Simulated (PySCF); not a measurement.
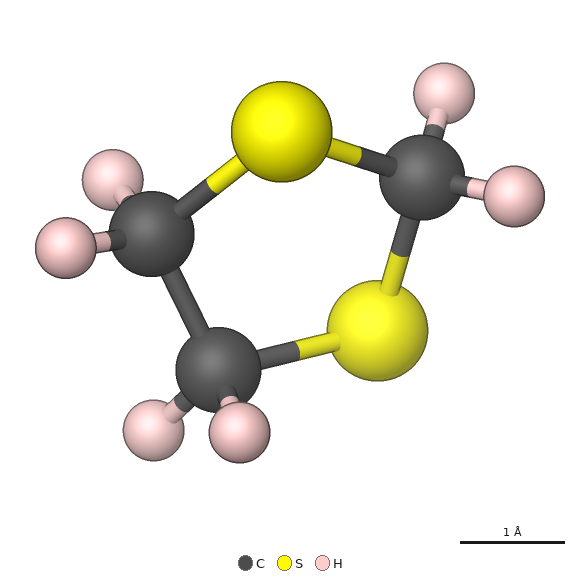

Every bond is drawn as one stick, whatever its order.

**Give the formula.**

C₃H₆S₂, 11 atoms: 3 carbon, 6 hydrogen and 2 sulfur.

**Describe its rings.**

Independent rings (smallest set): 1 of 5 members.

**What is its SMILES?**

C1CSCS1

The parts below concern this one geometry. Atoms keep their numbers from picture to picture. The computed structure is the end point of a PBE0-D3(BJ)/def2-SVP optimisation. No frequency run is at hand to confirm it as a minimum.

**Shape**

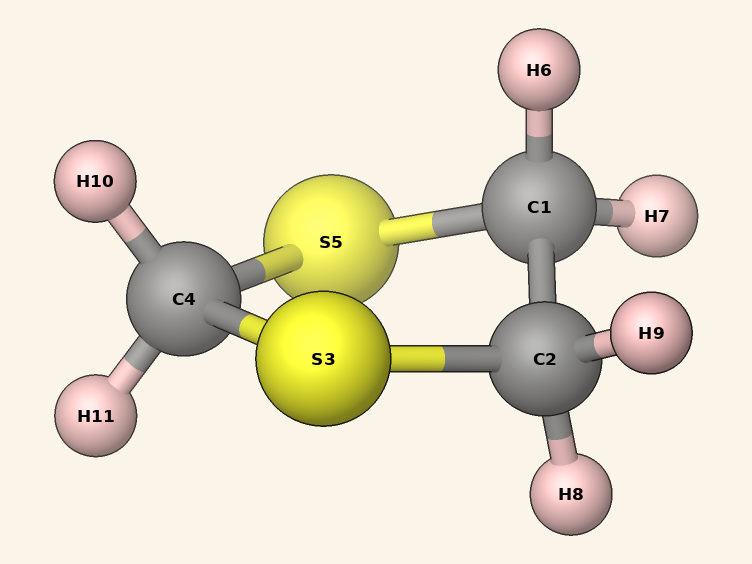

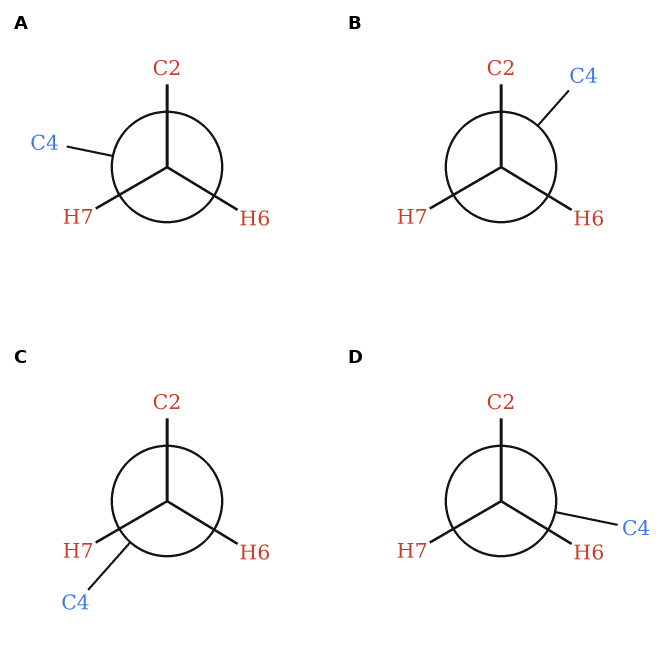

Depth is shown by fading: the farther an atom, the more it takes the colour of the background. Bonds that would overlap in a projection are set slightly apart. No frequency run is at hand to confirm it as a minimum.

**Which Newman projection shows the view along C1–S5, with C1 in front?**

B. The torsion angle C2–C1–S5–C4 is 42°, synclinal (gauche).

**Electronic properties**

No frequency run is at hand to confirm it as a minimum. Level of theory: PBE0/def2-SVPD, gas phase (PySCF 2.14.0). Excitations: vertical, linear response.

**What is the dipole moment?**

1.13 D.

**Estimate the brightest of the 10 lowest singlets.**

5.89 eV.

**Estimate the lowest vertical singlet excitation.**

4.78 eV.

**What is the HOMO–LUMO gap?**

6.27 eV.

**Charges**

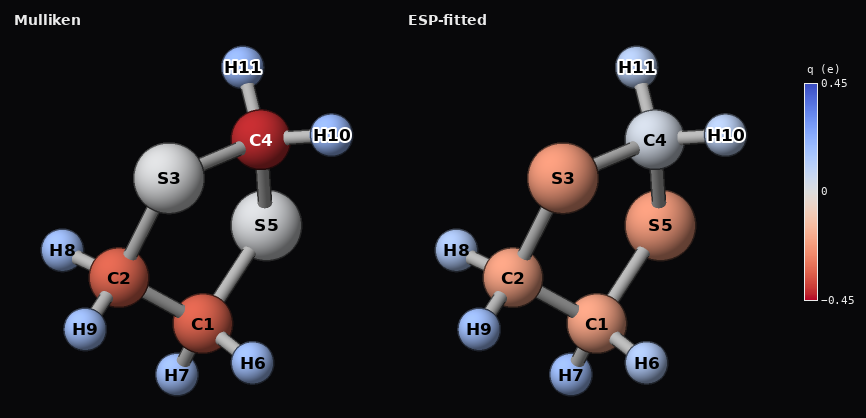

Atomic charges of one calculation by 2 schemes, on one colour scale. No frequency run is at hand to confirm it as a minimum. Level of theory: PBE0/pcSseg-1 (PySCF 2.14.0).

**Which scheme gives the most polar picture (largest mean size of the charges)?**

The Mulliken charges are the largest in size here.

**On which atom do the schemes disagree most?**

On C4 (from −0.41 to 0.03 e).

List the charges (e), one line for each set of equivalent atoms.

```
  atom  Mulliken  ESP-fitted
    C1     −0.33       −0.20
    C2     −0.32       −0.20
S3, S5      0.01       −0.22
    C4     −0.41        0.03
    H6      0.17        0.12
H7, H9      0.17        0.18
    H8      0.17        0.13
   H10      0.19        0.10
   H11      0.19        0.11
```

**Bond orders**

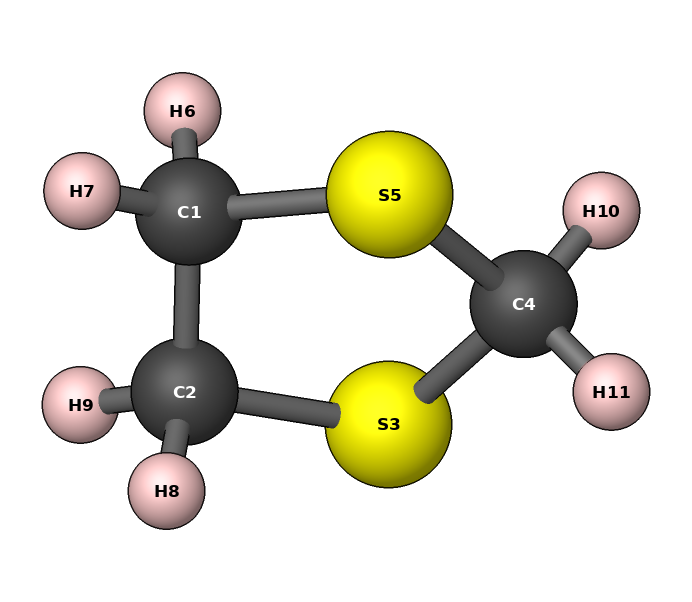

Every bond is drawn as one stick. No frequency run is at hand to confirm it as a minimum. Computed with PBE0/pcSseg-1 (PySCF 2.14.0).

List the Mayer bond orders of C1–C2, C1–S5, C1–H6, C1–H7, C2–S3, C2–H8, C2–H9, S3–C4, C4–H10, C4–H11 (one bond of each equivalent set).

```csv
bond,Mayer order,length (Å)
C1–C2,1.00,1.515
C1–S5,0.99,1.813
C1–H6,0.93,1.101
C1–H7,0.93,1.101
C2–S3,1.00,1.816
C2–H8,0.93,1.101
C2–H9,0.93,1.102
S3–C4,0.96,1.828
C4–H10,0.92,1.100
C4–H11,0.93,1.100
```

Mulliken values depend strongly on the basis set and can even reverse the polarity of a bond.

Wall-clock times with 11 atoms in the input: PBE0/pcSseg-1 NMR shielding, 8.2 s; PBE0-D3(BJ)/def2-SVP geometry optimisation, 27 s; TDDFT PBE0/def2-SVPD, 42 s. They ran on one thread of Arm Neoverse V2. This isn't a like-for-like benchmark. The hosts were shared, so the times are rough.
